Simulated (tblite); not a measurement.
## CH7BFNSi: energy and gradient calculation

CH7BFNSi, SMILES NB([SiH3])CF, computed with GFN2-xTB, R-SCC, GB solvent (tblite 0.8.0).

The geometry: force field.

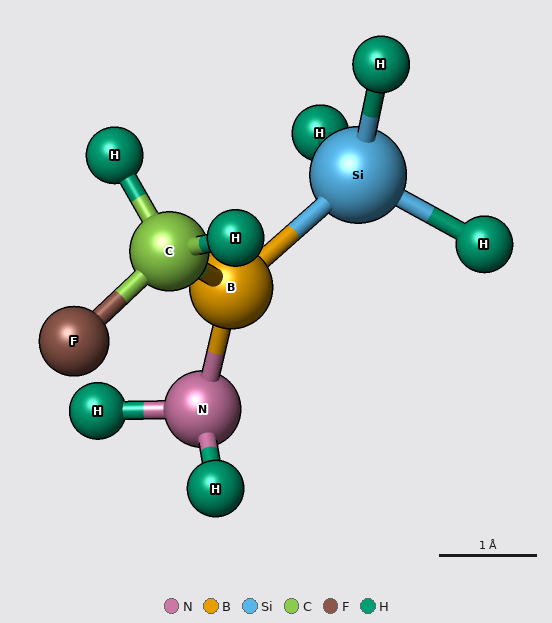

Fig. 1: The input geometry (ball-and-stick view, seen at a tilt).

Key numbers

| quantity | value |
| --- | --- |
| outcome | converged |
| total energy | −16.280641 hartree |
| basis functions | 32 |
| largest force | 2.737 eV/Å |
| HOMO | −9.76 eV |
| LUMO | −7.28 eV |
| dipole moment | 0.95 D |
| hardware | 1 thread of Arm Neoverse V2, 24 GiB of memory available, shared host |
| peak memory | 0.068 GiB |

Remarks

Settings chosen away from the usual ones: accuracy.

The input (calc.py)
```python
"""GFN2-xTB energy and gradient"""
import json
import numpy as np
from tblite.interface import Calculator
from tblite.interface import symbols_to_numbers

geometry = """
N      0.009200     1.723400     0.078300
B     -0.030500     0.244900    -0.014400
Si     0.945000    -0.764300     1.287200
C     -0.750200    -0.510900    -1.161300
F     -1.467000     0.371200    -2.003200
H     -1.036700     2.084400     0.146400
H      0.350800     2.134000    -0.839100
H      0.879100    -2.185800     1.014300
H      0.459300    -0.457500     2.686300
H      2.398100    -0.383000     1.254400
H     -0.124000    -1.125700    -1.737500
H     -1.556100    -1.186000    -0.677400
"""
lines = [l.split() for l in geometry.strip().splitlines()]
symbols = [l[0] for l in lines]
numbers = np.array(symbols_to_numbers(symbols))
positions = np.array([l[1:4] for l in lines], float) / 0.529177210903

calc = Calculator("GFN2-xTB", numbers, positions, charge=0, uhf=0)
calc.set("accuracy", 0.01)
calc.add("gb-solvation", 2.38, "still")
wfn = calc.singlepoint()

print(f"Energy: {wfn.get('energy') * 627.5095:.8f} kcal/mol")
eps = np.atleast_2d(wfn.get("orbital-energies")) * 27.211386
occ = np.atleast_2d(wfn.get("orbital-occupations"))
filled = occ.sum(axis=0) if eps.shape[0] == 1 else occ[0]
homo = np.nonzero(filled > 0.5)[0].max()
print("  MO   occupation   energy/eV")
for i in range(max(0, homo - 4), min(eps.shape[1], homo + 5)):
    print(f"{i + 1:4d} {filled[i]:10.4f} {eps[0, i]:12.4f}")
mu = wfn.get("dipole") * 2.541746
print(f"dipole: {np.linalg.norm(mu):.4f} D, components " + " ".join(f"{c:.4f}" for c in mu))
q = wfn.get("charges")
g = wfn.get("gradient")
print("atom     charge      dE/dx        dE/dy        dE/dz   (Eh/bohr)")
for i, s in enumerate(symbols):
    print(f"{s:<2}{i + 1:<3} {q[i]:9.4f} {g[i, 0]:12.7f} {g[i, 1]:12.7f} {g[i, 2]:12.7f}")
print(f"gradient norm {np.linalg.norm(g):.6f} Eh/bohr")
out = {k: np.asarray(wfn.get(k)).tolist() for k in ("energy", "gradient", "charges", "dipole", "orbital-energies", "orbital-occupations")}
out.update(symbols=symbols, positions=(positions * 0.529177210903).tolist())
json.dump(out, open("results.json", "w"))
```

Command:
```bash
python calc.py
```

Log
```
------------------------------------------------------------
  cycle        total energy    energy error   density error
------------------------------------------------------------
      1     -16.12253449834  -1.6242007E+01   2.5690008E-01
      2     -16.27140034554  -1.4886585E-01   1.5047166E-01
      3     -16.27115074228   2.4960326E-04   5.3652124E-02
      4     -16.27043269608   7.1804621E-04   5.7282083E-02
      5     -16.27737232675  -6.9396307E-03   3.8354649E-02
      6     -16.28055152924  -3.1792025E-03   9.5013279E-03
      7     -16.28058624340  -3.4714159E-05   4.0398533E-03
      8     -16.28064013437  -5.3890973E-05   9.8451023E-04
      9     -16.28064104760  -9.1323014E-07   1.7595753E-04
     10     -16.28064095650   9.1100897E-08   2.3992580E-04
     11     -16.28064120704  -2.5053341E-07   4.0456999E-05
     12     -16.28064121427  -7.2330444E-09   4.7241787E-06
     13     -16.28064121430  -2.6943781E-11   1.9120441E-06
     14     -16.28064121429   6.2172489E-12   8.8787914E-07
     15     -16.28064121429  -2.8954616E-12   8.1130145E-07
     16     -16.28064121430  -4.5403681E-12   7.7593620E-08
------------------------------------------------------------

 total:                                   0.004 sec
Energy: -10216.25702806 kcal/mol
  MO   occupation   energy/eV
  11     2.0000     -12.1377
  12     2.0000     -11.4749
  13     2.0000     -11.3452
  14     2.0000     -10.8241
  15     2.0000      -9.7568
  16     0.0000      -7.2819
  17     0.0000      -4.6794
  18     0.0000      -4.4526
  19     0.0000      -4.0677
dipole: 0.9452 D, components -0.3778 -0.7554 -0.4243
atom     charge      dE/dx        dE/dy        dE/dz   (Eh/bohr)
N 1     -0.4121    0.0400485   -0.0132678    0.0237746
B 2      0.2291   -0.0071505   -0.0242145   -0.0043897
Si3      0.3846   -0.0136097   -0.0091174   -0.0220117
C 4      0.0119    0.0486389   -0.0077841   -0.0201640
F 5     -0.2976   -0.0043248    0.0108662    0.0021240
H 6      0.1518   -0.0480858    0.0136168    0.0043472
H 7      0.1543    0.0120795    0.0094642   -0.0251063
H 8     -0.1113   -0.0007153    0.0092778   -0.0026087
H 9     -0.1081   -0.0054476    0.0061569    0.0108903
H 10    -0.1082    0.0089688    0.0043962   -0.0018651
H 11     0.0599   -0.0130466    0.0146407    0.0202732
H 12     0.0457   -0.0173554   -0.0140349    0.0147361
gradient norm 0.109568 Eh/bohr
```

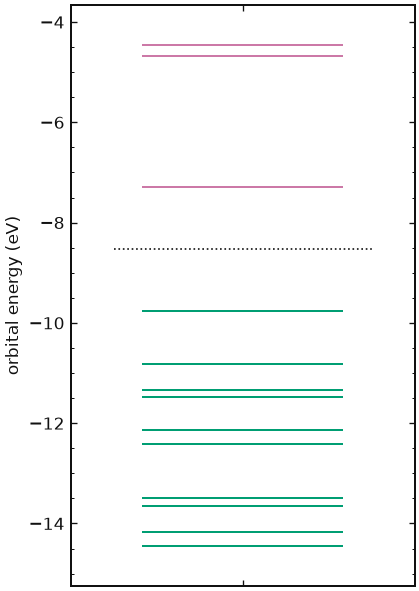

Fig. 2: Orbital energies near the frontier; the dotted line parts filled from empty levels, and levels within 0.02 eV of each other stand side by side. Highest filled −9.76 eV, lowest empty −7.28 eV, 2.48 eV apart.

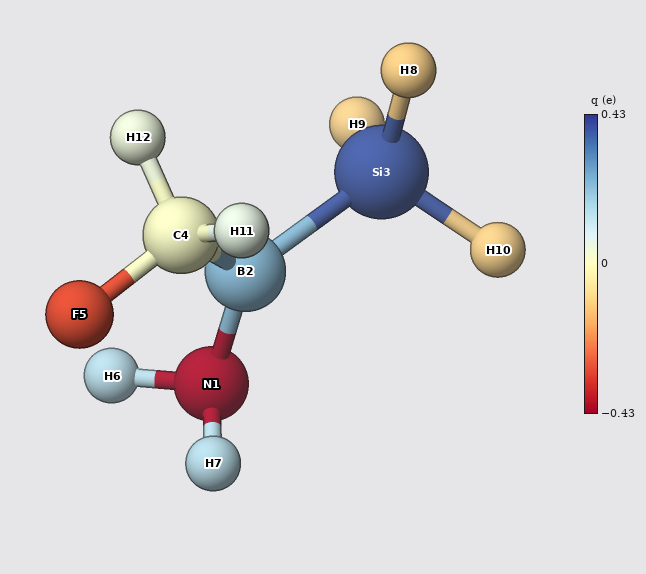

Fig. 3: Mulliken charges, as the colour of each atom (ball-and-stick view, seen at a tilt; atoms are numbered from 1 in the order of the input). By element: N −0.41, B +0.23, Si +0.38, C +0.01, F −0.30 and H −0.11 to +0.15 e.

Run time: the tblite run behind this (12 atoms in its input) took 0.12 s on one thread of Arm Neoverse V2. The machine was shared with other jobs.
